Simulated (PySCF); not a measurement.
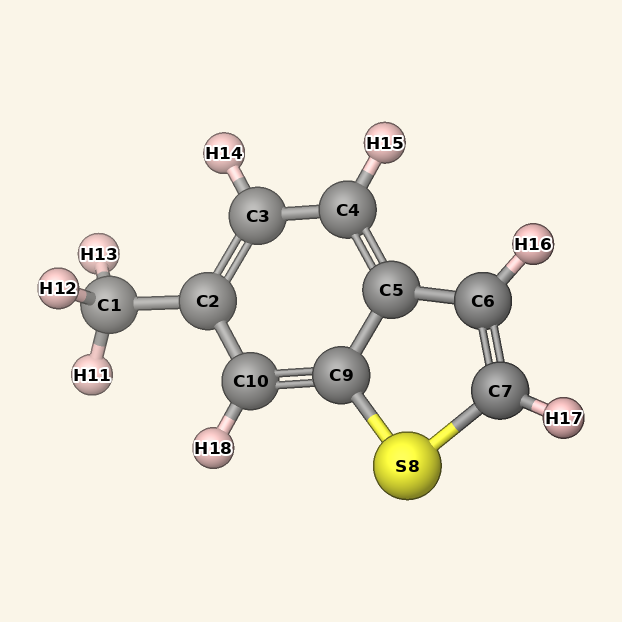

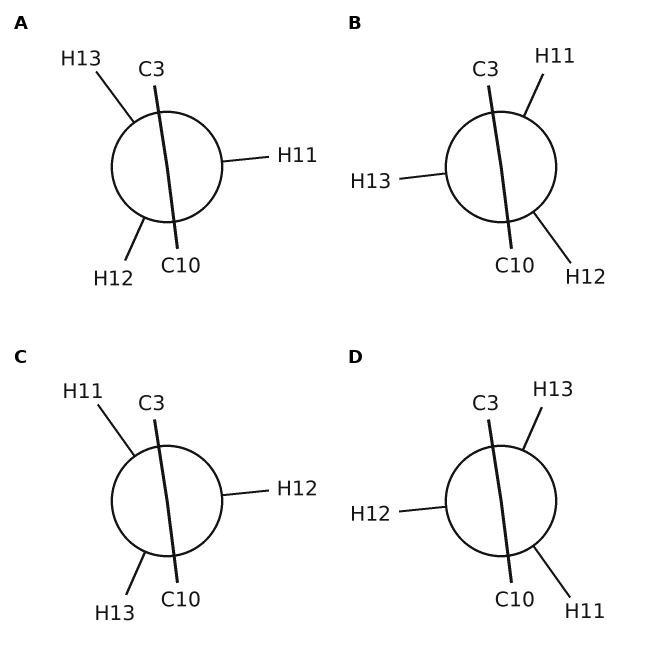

Depth is shown by fading: the farther an atom, the more it takes the colour of the background. Bonds that would overlap in a projection are set slightly apart. Computed geometry: PBE0-D3(BJ)/def2-SVP optimisation. No frequency run is at hand to confirm it as a minimum.

Question: Which Newman projection shows the view along C2–C1, with C2 in front?

Answer: D. The torsion angle C3–C2–C1–H11 is 153°, antiperiplanar (anti).

The PBE0-D3(BJ)/def2-SVP geometry optimisation behind this (18 atoms in its input) needed 89 s on one thread (processor not recorded).
